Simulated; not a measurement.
# The band structure of puckered GeS 3 layers

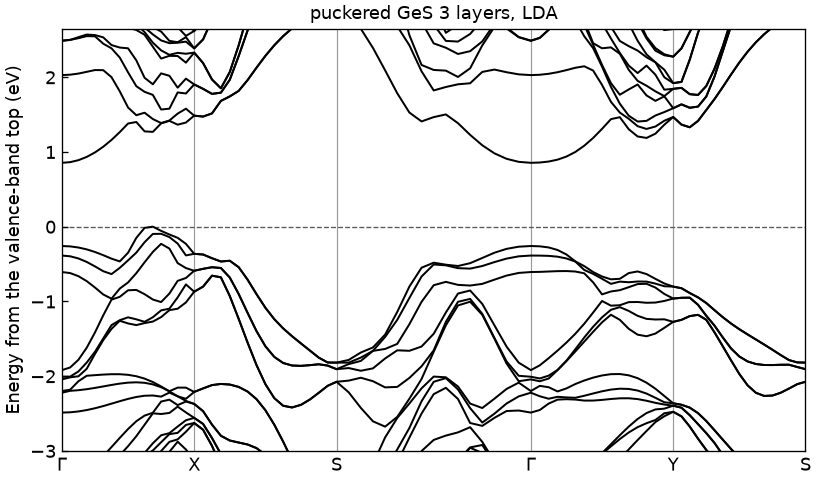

Puckered GeS 3 layers; a = 3.982 Å and b = 3.701 Å in the plane. These bands were computed with LDA (a plane-wave cutoff of 420 eV and 10 × 12 × 1 k-points). Zero is the top of the valence band.

On the lines shown, the highest filled state is between X and Γ (about 31 % of the way from X), the lowest empty one at Γ. The gap between them is 0.85 eV and indirect; the smallest vertical gap is 1.11 eV, at Γ. LDA as a rule gives too small a gap, so the measured one is probably larger. Spin–orbit coupling isn't included.

| point | highest filled (eV) | lowest empty (eV) | difference (eV) |
| --- | --- | --- | --- |
| Γ | −0.26 | 0.85 | 1.11 |
| X | −0.36 | 1.49 | 1.85 |
| S | −1.82 | 2.96 | 4.78 |
| Y | −0.80 | 1.47 | 2.27 |

Some of these levels lie outside the frame of the plot.

Cost of the run (SCF, bands and DOS, LDA, GeS, 12 atoms, k-mesh 10×12×1, cutoff 420 eV): 65 s of wall time on 4 threads of Intel Xeon Platinum 8559C (Emerald Rapids), shared host.
